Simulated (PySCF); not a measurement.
# C₆O₆W: NMR shieldings

Aim: compute the NMR shieldings of C₆O₆W (`[O+]#[C-]->[W](<-[C-]#[O+])(<-[C-]#[O+])(<-[C-]#[O+])(<-[C-]#[O+])<-[C-]#[O+]`).

Computed with PySCF 2.14.0 and routines of our own; the level stands in each step. Atoms count from 0.

### 1 The system as given

13 atoms, charge 0, multiplicity 1; geometry from: GFN2-xTB.

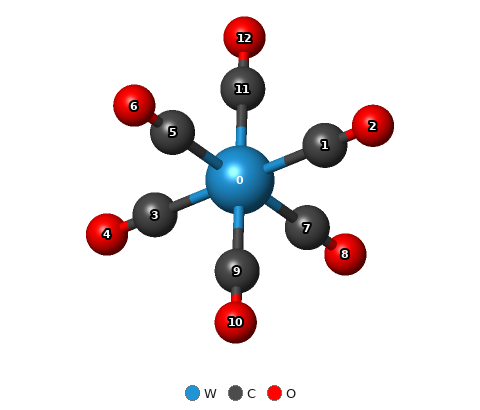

The starting geometry (tungsten blue, carbon dark grey, oxygen red); sticks join atoms by distance alone.

### 2 NMR shieldings: BHandHLYP/pcJ-1 W:dyall-v2z, spin–orbit

What the job is given:

```
{"job": {"xc": "BHandHLYP", "basis": {"default": "pcJ-1", "W": "dyall-v2z"}, "rel": "so", "kind": "hnmr"}, "charge": 0, "multiplicity": 1}
W      0.000500    -0.000490    -0.000290
C     -0.010280    -0.003130     2.009990
O     -0.018110    -0.004550     3.146920
C      0.009800     0.003590    -2.010640
O      0.015880     0.007930    -3.147280
C      2.010990     0.008450     0.005920
O      3.147770     0.013510     0.007530
C     -2.009940    -0.009170    -0.007770
O     -3.146620    -0.014910    -0.011960
C     -0.009640     2.009920     0.002960
O     -0.017310     3.146580     0.005540
C      0.010810    -2.010480    -0.001370
O      0.016160    -3.147280     0.000450
```

Level: BHandHLYP/pcJ-1 W:dyall-v2z GIAO NMR shielding, X2C with spin-orbit coupling, screened-nuclear two-electron part, Gaussian nuclei, gas phase.

Run with:

```console
> OMP_NUM_THREADS=2 python heavy_run.py task.json out
```

The driver reads the jobs from task.json and runs them one after another.

What it wrote:

```text
spin-free SCF
coarse grid: 71096 points
cycle   1  E = -16822.2379173053  dE =  2.034e+00  |g| = 2.923e+00  |ddm| = 4.202e+00
cycle   2  E = -16812.5433880008  dE =  9.695e+00  |g| = 8.958e+00  |ddm| = 7.621e+00
cycle   3  E = -16823.4908455649  dE = -1.095e+01  |g| = 7.379e-01  |ddm| = 5.561e+00
cycle   4  E = -16823.5240697749  dE = -3.322e-02  |g| = 3.864e-01  |ddm| = 3.594e-01
cycle   5  E = -16823.5459545809  dE = -2.188e-02  |g| = 4.320e-02  |ddm| = 1.818e-01
cycle   6  E = -16823.5461821155  dE = -2.275e-04  |g| = 1.047e-02  |ddm| = 2.454e-02
cycle   7  E = -16823.5461973214  dE = -1.521e-05  |g| = 4.970e-03  |ddm| = 1.140e-02
cycle   8  E = -16823.5462023742  dE = -5.053e-06  |g| = 8.895e-04  |ddm| = 6.332e-03
final grid: 150088 points
cycle   9  E = -16823.5455310093  dE = -7.646e-05  |g| = 2.895e-03  |ddm| = 3.216e-03
cycle  10  E = -16823.5455296742  dE =  1.335e-06  |g| = 3.738e-03  |ddm| = 4.099e-03
cycle  11  E = -16823.5455311184  dE = -1.444e-06  |g| = 1.637e-03  |ddm| = 3.728e-03
cycle  12  E = -16823.5455313545  dE = -2.361e-07  |g| = 4.054e-04  |ddm| = 7.397e-04
cycle  13  E = -16823.5455313805  dE = -2.602e-08  |g| = 1.048e-04  |ddm| = 2.697e-04
cycle  14  E = -16823.5455313827  dE = -2.154e-09  |g| = 1.147e-05  |ddm| = 9.425e-05
converged SCF energy = -16823.5455313827
two-component SCF
cycle   1  E = -16816.2415061147  dE = -1.682e+04  |FDS-SDF| = 4.284e+02
cycle   2  E = -16835.4800703887  dE = -1.924e+01  |FDS-SDF| = 2.567e+00
cycle   3  E = -16835.4918366331  dE = -1.177e-02  |FDS-SDF| = 1.020e-01
cycle   4  E = -16835.4919682522  dE = -1.316e-04  |FDS-SDF| = 9.677e-02
cycle   5  E = -16835.4922136332  dE = -2.454e-04  |FDS-SDF| = 1.844e-02
cycle   6  E = -16835.4922532256  dE = -3.959e-05  |FDS-SDF| = 7.229e-03
cycle   7  E = -16835.4922670992  dE = -1.387e-05  |FDS-SDF| = 3.622e-03
cycle   8  E = -16835.4922750038  dE = -7.905e-06  |FDS-SDF| = 1.378e-03
cycle   9  E = -16835.4922762760  dE = -1.272e-06  |FDS-SDF| = 5.475e-04
cycle  10  E = -16835.4922763631  dE = -8.703e-08  |FDS-SDF| = 7.635e-05
cycle  11  E = -16835.4922763682  dE = -5.177e-09  |FDS-SDF| = 2.728e-05
converged, E = -16835.4922763682

Field gradients (au) and densities at the nuclei (bohr^-3)
atom        Vxx        Vyy        Vzz        centre      nuclear mean
  0 W     -0.0046    -0.0083     0.0130    1426822.505    1322881.998
  1 C      0.4090     0.4092    -0.8182        126.672        126.670
  2 O      0.1423     0.1426    -0.2849        311.341        311.331
  3 C      0.4091     0.4092    -0.8183        126.672        126.670
  4 O      0.1430     0.1433    -0.2863        311.341        311.331
  5 C      0.4091     0.4092    -0.8183        126.672        126.670
  6 O      0.1427     0.1431    -0.2858        311.341        311.331
  7 C      0.4091     0.4092    -0.8183        126.672        126.670
  8 O      0.1429     0.1433    -0.2861        311.341        311.331
  9 C      0.4091     0.4093    -0.8183        126.672        126.670
 10 O      0.1428     0.1435    -0.2863        311.341        311.331
 11 C      0.4090     0.4092    -0.8182        126.672        126.670
 12 O      0.1423     0.1430    -0.2854        311.341        311.331
without picture change
  0 W                            0.0161                   3645453.097

Core orbital energies (eV)
atom   shell        mean    spread
  0 W  1s       -69565.046   0.000
  0 W  2s       -12075.367   0.000
  0 W  3s        -2812.135   0.000
  0 W  4s         -596.125   0.000
  0 W  5s          -86.328   0.000
  0 W  6s          -23.654   0.000
  0 W  2p1/2    -11538.101   0.000
  0 W  2p3/2    -10184.878   0.000
  0 W  3p1/2     -2572.944   0.000
  0 W  3p3/2     -2277.431   0.000
  0 W  4p1/2      -496.216   0.000
  0 W  4p3/2      -427.195   0.000
  0 W  5p1/2       -55.430   0.000
  0 W  5p3/2       -45.389   0.001
  0 W  3d3/2     -1876.650   0.000
  0 W  3d5/2     -1812.677   0.002
  0 W  4d3/2      -262.764   0.000
  0 W  4d5/2      -249.797   0.002
  0 W  4f5/2       -41.606   0.050
  0 W  4f7/2       -39.256   0.077

vertical triplet (scalar unrestricted SCF): 3.839 eV

Shielding tensors (ppm)
atom      isotropic    diamagn.    paramagn.     s11        s22        s33       span
  0 W      8825.74     7780.91     1044.82    8825.23    8825.77    8826.21       0.98
  1 C       -20.85      252.96     -273.81    -171.70    -171.65     280.80     452.50
  2 O       -72.94      400.23     -473.17    -297.75    -297.68     376.60     674.35
  3 C       -20.74      252.96     -273.71    -171.53    -171.50     280.80     452.33
  4 O       -72.75      400.23     -472.98    -297.44    -297.36     376.55     673.99
  5 C       -20.80      252.96     -273.76    -171.60    -171.58     280.78     452.38
  6 O       -72.89      400.23     -473.12    -297.62    -297.55     376.49     674.11
  7 C       -20.74      252.96     -273.71    -171.52    -171.52     280.82     452.34
  8 O       -72.73      400.23     -472.97    -297.48    -297.41     376.68     674.16
  9 C       -20.73      252.96     -273.70    -171.54    -171.49     280.83     452.36
 10 O       -72.72      400.23     -472.96    -297.50    -297.37     376.71     674.21
 11 C       -20.81      252.96     -273.78    -171.63    -171.59     280.78     452.41
 12 O       -72.83      400.23     -473.06    -297.53    -297.39     376.45     673.98
```

Run time: 41 min. Hardware: 2 threads of Arm Neoverse V1, shared host; peak memory 4.5 GiB.

In short:

| quantity | value |
| --- | --- |
| energy from spin-orbit coupling | -11.9467 Eh |

### 3 Results

| quantity | value |
| --- | --- |
| energy from spin-orbit coupling (step 2, BHandHLYP/pcJ-1 W:dyall-v2z, spin–orbit) | -11.9467 Eh |
| shieldings (step 2, BHandHLYP/pcJ-1 W:dyall-v2z, spin–orbit) | W0 8825.7, C1 -20.9, O2 -72.9, C3 -20.7, O4 -72.7, C5 -20.8, O6 -72.9, C7 -20.7, O8 -72.7, C9 -20.7, O10 -72.7, C11 -20.8, O12 -72.8 ppm |

**Reading.** The geometry comes from tight binding, which is rough for metal atoms, and these values hang on it.
